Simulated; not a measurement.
**(PbSe)2(SnTe)2 [001] superlattice, started as rocksalt type: from the cell to its phonons**

The cell of (PbSe)2(SnTe)2 [001] superlattice, started as rocksalt type is at rest. What are its phonons?

Calculated with an electronic-structure code; DFT PBEsol, scalar-relativistic, plane waves, PAW.

The structure was built from a prototype and need not be the compound's stable phase.

## 1. The structure

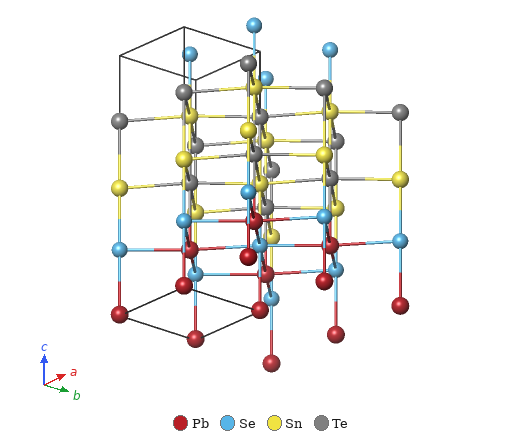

The cell as given, from a free direction (lead red, selenium blue, tin yellow, tellurium grey). 2×2×1 cells are drawn. Some periodic images of atoms are drawn too.

Structure file:

```cif
data_structure
_symmetry_space_group_name_H-M 'P 1'
_symmetry_Int_Tables_number 1
_cell_length_a 4.3836
_cell_length_b 4.3836
_cell_length_c 12.3783
_cell_angle_alpha 90.000
_cell_angle_beta 90.000
_cell_angle_gamma 90.000
_cell_volume 237.86
loop_
_atom_site_label
_atom_site_type_symbol
_atom_site_fract_x
_atom_site_fract_y
_atom_site_fract_z
_atom_site_occupancy
Pb1 Pb 0.00000 0.00000 0.00475 1
Pb2 Pb 0.50000 0.50000 0.24525 1
Se3 Se 0.50000 0.50000 0.99672 1
Se4 Se 0.00000 0.00000 0.25328 1
Sn5 Sn 0.00000 0.00000 0.49019 1
Sn6 Sn 0.50000 0.50000 0.75981 1
Te7 Te 0.50000 0.50000 0.50231 1
Te8 Te 0.00000 0.00000 0.74769 1
```

## 2. Zone-centre response

The cell comes from relaxations at this level that are not shown. The zone centre is the only wavevector solved here; it holds the modes that light can see, as far as symmetry allows. No field response is asked.

File input.yaml:

```yaml
crystal:
  lattice:
    - [3.0996958321, 3.0996958321, 0.0]
    - [-3.0996958321, 3.0996958321, 0.0]
    - [0.0, 0.0, 12.3783294136]
  atoms:
    - { symbol: Pb, position: [0.0, 0.0, 0.0047472054] }
    - { symbol: Pb, position: [0.5, 0.5, 0.2452527946] }
    - { symbol: Se, position: [0.5, 0.5, -0.0032791669] }
    - { symbol: Se, position: [0.0, 0.0, 0.2532791669] }
    - { symbol: Sn, position: [0.0, 0.0, 0.4901882843] }
    - { symbol: Sn, position: [0.5, 0.5, 0.7598117157] }
    - { symbol: Te, position: [0.5, 0.5, 0.5023056161] }
    - { symbol: Te, position: [0.0, 0.0, 0.7476943839] }
kpoints:
  mp_grid: { grid: [8, 8, 4] }
hamiltonian:
  xc: pbesol
scf:
  occupations: { method: gaussian, width: 0.01 }
output:
  eigenvalues: true
phonons:
  method: dfpt
```

Command:

```bash
$ dft run input.yaml --threads 8 --pin off --max-ram 14336MiB --backend cpu --events-out ev --progress --plain --runs-dir out
```

Numbers of over 12 decimals in the logs are rounded to 6 here.

Log:

```text
zone centre: on kpoints.mp_grid the ground state, and the responses unless they are solved on pairs of k-points, stand on 63 of the mesh's 256 k-points, reduced under 4 symmetry operations, with k and −k counted as one. Each operation leaves every solved displacement unchanged or reverses it
Engine: dft, x86_64-unknown-linux-gnu
Pseudopotentials: kind: paw
Pseudopotential: Pb, paw, valence charge 14, recommended cutoff 420 eV (normal), Pb.paw
Pseudopotential: Se, paw, valence charge 16, recommended cutoff 420 eV (normal), Se.paw
Pseudopotential: Sn, paw, valence charge 14, recommended cutoff 420 eV (normal), Sn.paw
Pseudopotential: Te, paw, valence charge 16, recommended cutoff 420 eV (normal), Te.paw
Functional definition: PBEsol
  exchange = pbesol_x
  correlation = pbesol_c
Crystal: 8 atoms, lattice volume = 237.865 Å³
Basis set: ecut = 420 eV, 4721 PW (Γ), exchange–correlation on 60×60×192 points (8 copies of the dense FFT grid, shifted against one another)
Bands: 72, of which v1, the nominal top of the filled ones, is band 60 counted from 1 (59 counted from 0)
Symmetry: 16 space group operations
k-points: 63 of 256 (irreducible under 4 space group operations, time reversal used)
Non-local potential: Pb, projectors of the file, l = 0: 2, l = 1: 2, l = 2: 2, l = 3: 2
Non-local potential: Se, projectors of the file, l = 0: 2, l = 1: 2, l = 2: 3, l = 3: 1
Non-local potential: Sn, projectors of the file, l = 0: 2, l = 1: 2, l = 2: 2, l = 3: 2
Non-local potential: Te, projectors of the file, l = 0: 2, l = 1: 2, l = 2: 2, l = 3: 2
PAW form: soft (Blöchl's): semilocal exchange-correlation on the pseudo side does not see the compensation charge
PAW frozen core: Pb, regenerated for the run's functional, and the local potential with it (the file was generated under x = pbe(κ = 0.804, μ = 0.219515), c = pbe(β = 0.066725))
PAW frozen core: Se, regenerated for the run's functional, and the local potential with it (the file was generated under x = pbe(κ = 0.804, μ = 0.219515), c = pbe(β = 0.066725))
PAW frozen core: Sn, regenerated for the run's functional, and the local potential with it (the file was generated under x = pbe(κ = 0.804, μ = 0.219515), c = pbe(β = 0.066725))
PAW frozen core: Te, regenerated for the run's functional, and the local potential with it (the file was generated under x = pbe(κ = 0.804, μ = 0.219515), c = pbe(β = 0.066725))
PAW one-centre angular grid: Pb, 590 points (default); XC on 64 Gauss nodes
PAW one-centre angular grid: Se, 590 points (default); XC on 64 Gauss nodes
PAW one-centre angular grid: Sn, 590 points (default); XC on 64 Gauss nodes
PAW one-centre angular grid: Te, 590 points (default); XC on 64 Gauss nodes
Initial density: superposition of atomic densities (neutral atoms: chi_scale 0, normalization atom), corrected by the library's trained network
Initial wavefunctions: pseudopotential atomic-orbital guess
Functional: x = pbesol(κ = 0.804, μ = 0.123457), c = pbesol(β = 0.046)
SCF iter   1: F=—  HF=-60064.061112 eV  |F-HF|=—  |Δ(HF+E_count)|=         —  Δρ=2.62e-3  dr2=4.27e-2  ethr=1.77e-3  ⟨swp⟩=6.9  Hψ=17829  notcnv=0  defer=12
preconditioner: auto → Resta (q_TF=auto, 2.434 Å⁻¹)  ε∞=3.0  [insulator: Δε(μ)=0.240 eV  Ē_g=15.267 eV  σ=0.010 eV  W_gap=1.00  n_scr=56 (ndim 8)  ℏωp=21.5 eV  f_vac=0.013  D(μ)=0.00/eV (n_scr^D=0)  ε∞_Penn≈3.0]
SCF iter   2: F=—  HF=-60064.046002 eV  |F-HF|=—  |Δ(HF+E_count)|=   1.51e-2  Δρ=1.24e-3  dr2=6.69e-3  ethr=3.56e-5  ⟨swp⟩=3.0  Hψ=7065  notcnv=0  defer=380
SCF iter   3: F=—  HF=-60064.044800 eV  |F-HF|=—  |Δ(HF+E_count)|=   1.20e-3  Δρ=5.25e-4  dr2=1.74e-3  ethr=5.58e-6  ⟨swp⟩=2.7  Hψ=7337  notcnv=0  defer=380
SCF iter   4: F=—  HF=-60064.044612 eV  |F-HF|=—  |Δ(HF+E_count)|=   1.88e-4  Δρ=2.06e-4  dr2=1.17e-4  ethr=1.45e-6  ⟨swp⟩=2.0  Hψ=5057  notcnv=0  defer=380
SCF iter   5: F=—  HF=-60064.044632 eV  |F-HF|=—  |Δ(HF+E_count)|=   2.03e-5  Δρ=7.47e-5  dr2=1.46e-5  ethr=9.78e-8  ⟨swp⟩=2.0  Hψ=4978  notcnv=0  defer=380
SCF iter   6: F=—  HF=-60064.044640 eV  |F-HF|=—  |Δ(HF+E_count)|=   8.01e-6  Δρ=1.51e-5  dr2=7.59e-7  ethr=1.22e-8  ⟨swp⟩=2.0  Hψ=5284  notcnv=0  defer=380
SCF iter   7: F=—  HF=-60064.044612 eV  |F-HF|=—  |Δ(HF+E_count)|=   2.85e-5  Δρ=5.38e-6  dr2=7.18e-8  ethr=6.33e-10  ⟨swp⟩=2.0  Hψ=8059  notcnv=0  defer=380
SCF iter   8: F=—  HF=-60064.044612 eV  |F-HF|=—  |Δ(HF+E_count)|=   2.97e-9  Δρ=1.66e-6  dr2=5.84e-9  ethr=5.98e-11  ⟨swp⟩=2.0  Hψ=7936  notcnv=0  defer=380
SCF iter   9: F=—  HF=-60064.044612 eV  |F-HF|=—  |Δ(HF+E_count)|=   6.14e-9  Δρ=4.22e-7  dr2=4.30e-10  ethr=4.87e-12  ⟨swp⟩=2.2  Hψ=6717  notcnv=0  defer=380
SCF iter  10: F=—  HF=-60064.044612 eV  |F-HF|=—  |Δ(HF+E_count)|=  3.42e-10  Δρ=1.29e-7  dr2=5.81e-11  ethr=1.00e-12  ⟨swp⟩=3.0  Hψ=7966  notcnv=0  defer=380
SCF iter  11: F=-60064.044612 eV  HF=-60064.044612 eV  |F-HF|=0.00e0  |Δ(HF+E_count)|=  2.18e-11  Δρ=2.87e-8  dr2=2.29e-12  ethr=1.00e-12  ⟨swp⟩=12.6  Hψ=26745  notcnv=0
SCF 1 converged in 11 iterations: F = -60064.044612 eV  dr2 = 2.29e-12
  greatest PAW one-centre occupation: 1.000 electrons in one spin orbital (limit 2), on the Se atom at site 3 (counted from 0), in its partial waves of l = 2
DFPT response loops at Γ: preconditioner auto → Resta (q_TF=auto, 2.434 Å⁻¹)  ε∞=16.8 (no band partly filled); β = 1.00, the filter's whole step (`scf.mixing.beta` (0.50) is not read by the response loops at its default; to damp them type it under 1.00, their step now; it binds the ground state too); Broyden in place of MSR1
SCF converged after 11 iterations
Free energy (F): -60064.044612 eV
Harris-Foulkes:  -60064.044612 eV  (|F-HF|=0.00e0)
Internal energy: -60064.044612 eV  (E = F + TS)
E sigma→0 (E₀):  -60064.044612 eV
Fermi energy:    9.479313 eV
--- Per-component energies (eV) ---
  E_band       = -1560.875365
  E_kinetic    = 1546.113380
  E_local      = -11350.904382  (includes V_loc(G=0)·N_el)
  E_nonlocal   = -1158.717741
  E_hartree    = 5979.123836
  E_xc         = -1653.034587
  E_vxc        = -866.865174  (∫ρ·V_xc dr)
  E_paw        = -41536.828115  (= ΣΔE_a)
  E_vpaw       = -1688.747709  (= ΣTr[D̂ρ^β])
  E_aug_tail   = -0.001402  (compensation charges beyond the density's cutoff)
  E_ewald      = -11893.256046
  E_core_change = 3.460444  (= ΣΔE_core)
  E_smearing   = -0.000000  (= −TS)
  E_closure    = 0.000000  (closes the sum)
  Σ components = -60064.044612   (vs F -60064.044612, Δ=0.00e0)
--- Band table (eV; the first three rows and the last of 63) ---
  k-point 0: bands = [... 56 lower, 7.3407, 7.3407, 7.5304, 7.7461, 11.3711, 11.5726, 11.9724, 12.8317, ... 8 higher]
  k-point 1: bands = [... 56 lower, 7.2752, 7.2752, 7.5679, 8.5435, 10.6640, 11.9987, 12.6363, 12.6374, ... 8 higher]
  k-point 2: bands = [... 56 lower, 7.1608, 7.1608, 8.0748, 8.4719, 11.0683, 11.6116, 12.0316, 12.5131, ... 8 higher]
  k-point 62: bands = [... 56 lower, 6.6823, 6.6823, 7.1062, 7.1062, 12.4985, 12.4985, 12.7192, 12.7192, ... 8 higher]
--- Phonons (Γ-DFPT): 8 representative perturbations + reference, on 63 of 256 k-points (Σ response iterations 27) ---
  k mesh reduced under 4 symmetry operations, with k and −k counted as one. Each operation leaves every solved displacement unchanged or reverses it
  ASR residual: 1.367e-4 → 0.000e0 eV/Å²; symmetrization residual: 4.911e-5 eV/Å²
  ASR residual per site (eV/Å²): 1.37e-4 1.37e-4 5.50e-5 5.50e-5 1.34e-4 1.34e-4 7.26e-5 7.26e-5
  Γ frequencies (cm⁻¹): 0.00 0.00 0.00 20.89 20.89 26.01 26.01 32.68 32.68 46.53 46.53 46.89 48.25 65.49 65.49 76.61 76.61 80.03 84.45 87.12 87.12 88.23 112.22 119.48
  non-analytic LO–TO correction: not included (Born effective charges unavailable; polar crystals: no LO–TO splitting at Γ)
```

It took 2 min on 8 threads of Intel Xeon 6975P-C (Granite Rapids), shared host; peak memory 4 GiB.

The column dr2 measures how far the density is from self-consistency, as an energy; F and HF (Harris–Foulkes) agree once it is small.

Numbers from this step:

```
gap on the k-mesh                                       : 0.2132 eV
volume per atom                                         : 29.73 Å³
sum-rule residual before enforcement                    : 1.37e-4 eV/Å²
point group                                             : 4/mmm
highest optical mode at the zone centre (no LO-TO term) : 119.5 cm⁻¹
lowest optical zone-centre mode                         : 20.89 cm⁻¹
```

Without the LO-TO term. Patterns of degenerate modes are one choice out of their space. The modes at Γ (shares of kinetic energy by element, %):

```csv
mode,frequency (cm⁻¹),symmetry,Pb %,Se %,Sn %,Te %
1,0.0,acoustic,39,15,22,24
2,0.0,acoustic,39,15,22,24
3,0.0,acoustic,39,15,22,24
4,20.9,Eu,57,2,8,33
5,20.9,Eu,57,2,8,33
6,26.0,Eg,67,10,14,9
7,26.0,Eg,67,10,14,9
8,32.7,Eg,27,0,46,27
9,32.7,Eg,27,0,46,27
10,46.5,Eu,0,61,39,0
11,46.5,Eu,0,61,39,0
12,46.9,A1g,60,2,32,6
13,48.2,A2u,26,24,13,37
14,65.5,Eg,6,90,4,0
15,65.5,Eg,6,90,4,0
16,76.6,Eu,4,22,32,43
17,76.6,Eu,4,22,32,43
18,80.0,A1g,14,0,54,32
19,84.5,A1g,21,36,4,39
20,87.1,Eg,0,0,36,64
21,87.1,Eg,0,0,36,64
22,88.2,A2u,34,3,62,1
23,112.2,A2u,1,58,3,38
24,119.5,A1g,6,62,9,23
```

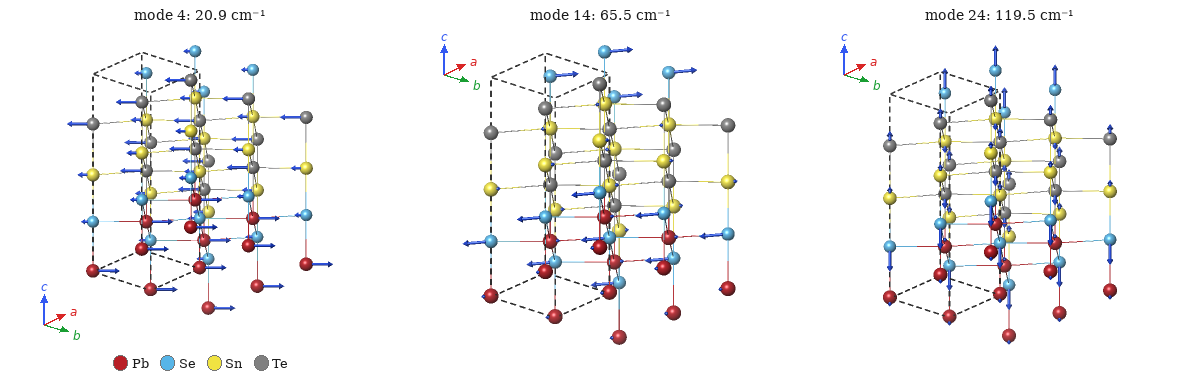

Displacement patterns of modes 4, 14 and 24 at Γ; arrows are exaggerated. 2×2×1 cells are drawn. Some periodic images of atoms are drawn too.

Before it was imposed, the acoustic sum rule was missed by 1.4e-4 eV/Å². Small misses are needed for a sound result but don't prove that mesh and cutoff are converged. The lowest optical mode is real, 20.9 cm⁻¹.

## 3. Another isotope, element Pb, natural mass 207.2 amu

An isotope changes the mass and not the force constants, so no new electronic calculation is needed; the shifts show which modes move this element.

The same force constants with the mass of Pb changed from 207.200 to 203.973 u (phonopy, no LO-TO term). Both lists are sorted by frequency; levels can cross, so a row need not hold one and the same mode. Modes under 3 cm⁻¹ are left out. Isotope shifts, by row:

```csv
q,rank,natural mass (cm⁻¹),changed mass (cm⁻¹)
0 0 0,4,20.89,20.98
0 0 0,5,20.89,20.98
0 0 0,6,26.01,26.15
0 0 0,7,26.01,26.15
0 0 0,8,32.68,32.75
0 0 0,9,32.68,32.75
0 0 0,10,46.53,46.53
0 0 0,11,46.53,46.53
0 0 0,12,46.89,47.11
0 0 0,13,48.25,48.35
0 0 0,14,65.49,65.53
0 0 0,15,65.49,65.53
0 0 0,16,76.61,76.63
0 0 0,17,76.61,76.63
0 0 0,18,80.03,80.12
0 0 0,19,84.45,84.59
0 0 0,20,87.12,87.12
0 0 0,21,87.12,87.12
0 0 0,22,88.23,88.47
0 0 0,23,112.2,112.2
0 0 0,24,119.5,119.5
```

A mode of this element alone would shift by +0.79 %. The highest zone-centre frequency without the field goes from 119.5 to 119.5 cm⁻¹ (+0.1 %). The product of the frequency ratios over all optical modes at Γ is 1.039; the product rule, (m/m′)^(3k/2) (M′/M)^(3/2) with k = 2 such atoms and M the mass of the cell, gives 1.039.

## 4. Isotope substitution, element Se, natural mass 78.971 amu

The same for Se, from 78.97 to 81.92 u.

A mode of this element alone would shift by -1.81 %. The highest zone-centre frequency without the field goes from 119.5 to 118.2 cm⁻¹ (-1.1 %). The product of the frequency ratios over all optical modes at Γ is 0.904; the product rule, (m/m′)^(3k/2) (M′/M)^(3/2) with k = 2 such atoms and M the mass of the cell, gives 0.903.

## 5. Isotope substitution, element Sn, natural mass 118.71 amu

The same for Sn, from 118.71 to 123.91 u.

A mode of this element alone would shift by -2.12 %. The highest zone-centre frequency without the field goes from 119.5 to 119.3 cm⁻¹ (-0.2 %). The product of the frequency ratios over all optical modes at Γ is 0.892; the product rule, (m/m′)^(3k/2) (M′/M)^(3/2) with k = 2 such atoms and M the mass of the cell, gives 0.892.

## 6. Another isotope, element Te, natural mass 127.6 amu

The same for Te, from 127.60 to 129.91 u.

A mode of this element alone would shift by -0.89 %. The highest zone-centre frequency without the field goes from 119.5 to 119.2 cm⁻¹ (-0.2 %). The product of the frequency ratios over all optical modes at Γ is 0.954; the product rule, (m/m′)^(3k/2) (M′/M)^(3/2) with k = 2 such atoms and M the mass of the cell, gives 0.954.

## 7. Outcome

```yaml
space_group_within_0p01_a: P4/nmm
volume_per_atom: 29.7 Å³
gap_on_the_k_mesh: 0.213 eV
highest_optical_mode_at_the_zone_centre_no_lo_to_term: 119 cm⁻¹
lowest_optical_zone_centre_mode: 20.9 cm⁻¹
imaginary_modes_at_gamma_the_only_wavevector_solved: none
```

What this shows: The structure is stable against zone-centre distortions, since no mode there is imaginary; other wavevectors were not solved, so zone-boundary instabilities are untested. Without the field, the optical modes at Γ span 21 to 119 cm⁻¹. No dispersion was computed. Spin-orbit coupling is left out, which can matter for the heavy elements here. The starting cell was built on a prototype and not taken from a measurement, so the phase need not exist. These are harmonic frequencies at zero temperature: anharmonic shifts, linewidths and thermal expansion are left out.

[Logs are printed without paths, hosts, clocks, repeated set-up lines and the standing remarks that a program may print on its own settings, such as how far it seeks lower states.]

[Hosts, paths, dates, database ids (printed as entryN), source tags and the programs' standing remarks are cut or masked in the printed files.]
